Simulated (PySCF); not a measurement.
# One shape, several levels: doublet GaBH3ClO+

Wanted: a comparison of 4 runs (U-wB97X/6-31G*, UB3LYP/6-31G*, UBLYP/6-31G*, UM06-2X/6-31G*) of doublet GaBH3ClO+. Input form: a Python script.

The results are computed with PySCF 2.14.0.

1 further run of the same task is left out (set aside as unsound or not needed).

### 1 The molecule

The species is GaBH3ClO+ (7 atoms), meant as a doublet with charge +1. SMILES of the parent species: `O[B](Cl)[GaH2]`. The shape is that of a PBE0-D4/def2-TZVP optimisation. This is one conformer, not always the lowest. That shape belongs to the parent species and isn't relaxed for this state.

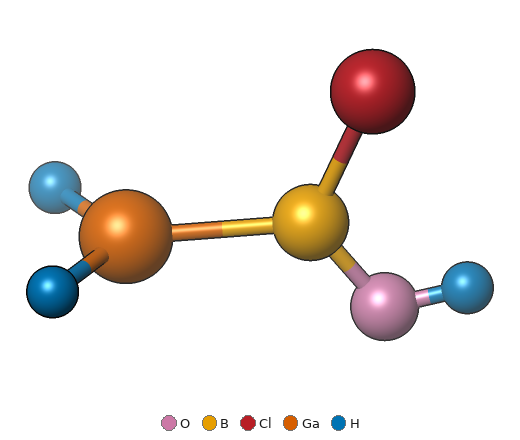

The structure, seen from a chosen angle (oxygen pink, boron amber, chlorine red, gallium orange, hydrogen blue).

### 2 A single-point energy at U-wB97X/6-31G(d) (spherical functions) (run 1)

calc.py

```python
from pyscf import gto, dft

system = gto.Mole()
system.atom = '''
O       -0.845500      -1.229100       0.927100
B       -0.031900      -0.664900       0.017900
Cl       0.899000      -1.736200      -1.070500
Ga       0.202400       1.406200      -0.190800
H       -0.850900      -2.194300       0.905900
H       -0.691300       2.232500      -1.186100
H        1.318000       2.185900       0.596500
'''
system.spin = 1
system.basis = '6-31g*'
system.charge = 1
system.max_memory = 1860
system.verbose = 4
system.build()

mf = dft.UKS(system, xc='wb97x')
mf.grids.level = 5
mf.conv_tol = 1e-10
mf.kernel()
if not mf.converged:
    mf = mf.newton().run(mf.mo_coeff, mf.mo_occ)

e_tot = mf.e_tot
print('Final energy', e_tot)
```

Launch:

```console
OMP_NUM_THREADS=1 python calc.py
```

Output:

```text
PySCF version 2.14.0

[... 55 lines left out ...]
WARN: HOMO -0.282609313123157 >= LUMO -0.282609313123158
[... 66 lines left out ...]
converged SCF energy = -2486.34656755181  <S^2> = 0.75734599  2S+1 = 2.0073325
Final energy -2486.3465675518096
```

It took 62 s on 1 thread of Arm Neoverse V2, shared host; peak memory 0.46 GiB.

### 3 The energy at UB3LYP/6-31G(d) (spherical functions) (run 2)

input.py

```python
from pyscf import gto, dft

molecule = gto.M(
    atom='''
O     -1.597763    -2.322662     1.751965
B     -0.060282    -1.256479     0.033826
Cl     1.698864    -3.280942    -2.022952
Ga     0.382481     2.657333    -0.360560
H     -1.607968    -4.146626     1.711903
H     -1.306368     4.218814    -2.241404
H      2.490659     4.130752     1.127222
''',
    spin=1,
    unit='bohr',
    basis='6-31g*',
    max_memory=1860,
    verbose=4,
    charge=1,
)

calc0 = dft.UKS(molecule)
calc0.xc = 'b3lyp'
calc0.conv_tol = 1e-10
calc0.grids.level = 5
calc0.kernel()
if not calc0.converged:
    calc0 = calc0.newton().run(calc0.mo_coeff, calc0.mo_occ)

e_final = calc0.e_tot
print('Final energy', e_final)
```

Launch:

```console
OMP_NUM_THREADS=1 python input.py
```

Output:

```text
PySCF version 2.14.0

[... 56 lines left out ...]
WARN: HOMO -0.286594714396995 >= LUMO -0.286594714397
[... 58 lines left out ...]
converged SCF energy = -2486.40142165389  <S^2> = 0.75446976  2S+1 = 2.0044648
Final energy -2486.4014216538935
```

It took 39 s on 1 thread of Arm Neoverse V2, shared host; peak memory 0.46 GiB.

Run 3 isn't shown in full; the table further down has it.

### 4 The energy at UM06-2X/6-31G(d) (spherical functions) (run 4)

input.py

```python
from pyscf import gto, dft

mol = gto.M(
    atom=[
    ('O', (-0.845500, -1.229100, 0.927100)),
    ('B', (-0.031900, -0.664900, 0.017900)),
    ('Cl', (0.899000, -1.736200, -1.070500)),
    ('Ga', (0.202400, 1.406200, -0.190800)),
    ('H', (-0.850900, -2.194300, 0.905900)),
    ('H', (-0.691300, 2.232500, -1.186100)),
    ('H', (1.318000, 2.185900, 0.596500)),
],
    basis='6-31g*',
    max_memory=1860,
    charge=1,
    verbose=3,
    spin=1,
)

ks = dft.UKS(mol, xc='m06-2x')
ks.conv_tol = 1e-10
ks.grids.level = 5
ks.kernel()
if not ks.converged:
    ks = ks.newton().run(ks.mo_coeff, ks.mo_occ)

etot = ks.e_tot
print('Final energy', etot)
```

Launch:

```console
OMP_NUM_THREADS=1 python input.py
```

Output:

```text
WARN: HOMO -0.283397505623792 >= LUMO -0.283397505623795

converged SCF energy = -2486.25428087822  <S^2> = 0.75673765  2S+1 = 2.0067263
Final energy -2486.25428087822
```

It took 81 s on 1 thread of Arm Neoverse V2, shared host; peak memory 0.5 GiB.

### 5 All runs side by side

| run | level | energy (Eh) | HOMO energy (eV) | LUMO energy (eV) | ⟨S²⟩ | wall time |
| --- | --- | --- | --- | --- | --- | --- |
| 1 | U-wB97X/6-31G* (spherical functions) | -2486.346568 | -16.60 | -9.94 | 0.757 | 62 s |
| 2 | UB3LYP/6-31G* (spherical functions) | -2486.401422 | -13.97 | -12.05 | 0.754 | 39 s |
| 3 | UBLYP/6-31G* (spherical functions) | -2486.379221 | -12.86 | -12.35 | 0.752 | 39 s |
| 4 | UM06-2X/6-31G* (spherical functions) | -2486.254281 | -15.22 | -11.08 | 0.757 | 81 s |

### 6 What came out

| quantity | value |
| --- | --- |
| run 4: total energy | -2486.25428 Eh |
| run 4: HOMO energy (highest over α and β) | -15.22 eV |
| run 4: LUMO energy (lowest over α and β) | -11.08 eV |
| run 4: ⟨S²⟩ | 0.757 |

Totals of different functionals can't be ranked against each other. All runs together took 3.7 min, the longest 81 s.
